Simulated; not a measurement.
SnO (tin(ii) oxide): methods side by side

SnO has 2 atoms, charge 0, and is taken as a singlet. As SMILES, `[O]=[Sn]`. The shape comes from GFN2-xTB, which is rough for such elements, and wasn't checked as a minimum.

| atom | x (Å) | y (Å) | z (Å) |
| --- | --- | --- | --- |
| O | 0.0000 | 0.0000 | 0.0000 |
| Sn | 0.0000 | 0.0000 | 1.8036 |

Quantity: the energy change with the O1–Sn2 bond stretched from 1.804 to 2.727 Å, in eV. The values are calculated.

| level | kind | program | value (eV) | less FCI/STO-3G | CPU time (all runs) |
| --- | --- | --- | --- | --- | --- |
| HF/STO-3G (restricted) | Hartree–Fock | unnamed code | 5.45 | +1.31 | 1 s |
| SVWN5/STO-3G (restricted) | LDA | unnamed code | 5.86 | +1.72 | 3 s |
| PBE/STO-3G (restricted) | GGA | unnamed code | 5.46 | +1.32 | 4.6 s |
| revPBE/STO-3G (restricted) | GGA | unnamed code | 5.32 | +1.18 | 4.5 s |
| r2SCAN/STO-3G (restricted) | meta-GGA | unnamed code | 5.96 | +1.82 | 13 s |
| B3LYP/STO-3G (restricted) | global hybrid | unnamed code | 6.24 | +2.10 | 2.6 s |
| HSE06/STO-3G (restricted) | range-separated hybrid | unnamed code | 6.41 | +2.27 | 3.2 s |
| RPA@PBE/STO-3G (restricted) | RPA | unnamed code | 4.16 | +0.02 | 7.2 s |
| FCI/STO-3G | exact in the basis | unnamed code | 4.14 | 0.00 | 3.1 s |

FCI/STO-3G is exact within its basis and frozen core, so for wave-function methods in that basis the difference is their error; functionals converge differently with the basis, so for them it is only a difference. Spin-restricted single references rise too steeply as a bond breaks. All-electron rows without a relativistic Hamiltonian named are non-relativistic. The first shape isn't each level's own minimum. The values span 4.14 to 6.41 eV. All rows use very small basis sets, so even the best lies far from the true value. Times are those of the runs behind each value, whatever else they computed, on shared processors: orders of magnitude only.

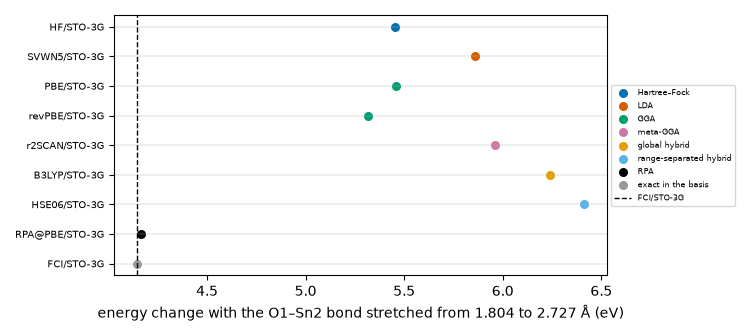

The values of the table, level by level.

Hardware for the timed runs behind this: one thread of Arm Neoverse V2. The hosts were shared, and the program was a development build.
